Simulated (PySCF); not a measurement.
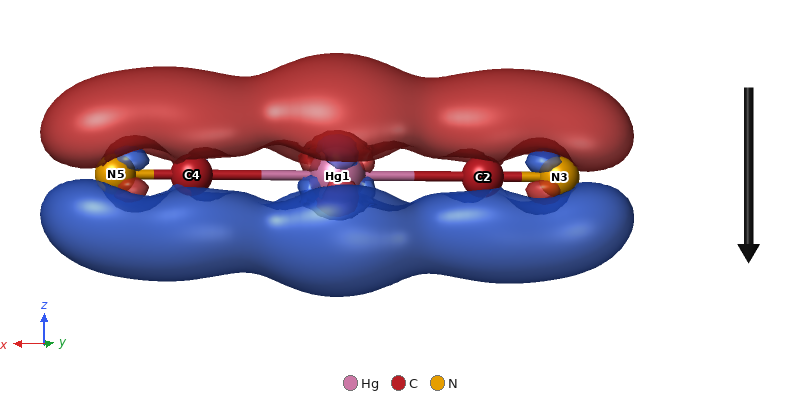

Figure. Hg(CN)2 (C2HgN2). Change of the electron density in a uniform field of 0.26 V/Å along −z (arrow), surfaces at ±0.001 e/Å³ (red: gain, blue: loss).

PySCF calculation, PBE0/def2-SVPD, gas phase; geometry: GFN2-xTB. Core potentials replace the inner electrons of Hg; spin–orbit coupling isn't included. No frequency check shows the geometry to be a minimum. GFN2-xTB bond lengths at metals and heavier atoms can be off by up to 0.1 Å and shapes distorted, which carries into these values.

Cartesian coordinates (Å):

```
Hg1     -0.0000   -0.0004    0.0000
C2      -2.1869   -0.0017    0.0000
N3      -3.3309    0.0029    0.0000
C4       2.1870    0.0042    0.0000
N5       3.3310   -0.0004    0.0000
```

Q: What dipole is induced, and what polarisability does it imply?

A: The induced dipole is 0.49 D (along the field); α along this axis, from the fields in both directions, is 39 bohr³ (5.7 Å³).

Q: Which atoms gain and lose the most charge?

A: Hardly any: no atom's Hirshfeld charge changes by as much as 0.002 e. The density shifts from one side of each atom to the other; 0.054 electrons are displaced in all.

Cost of the run: 43 s on 1 thread of AMD EPYC (Zen 3) (shared host), peak memory 0.53 GiB.
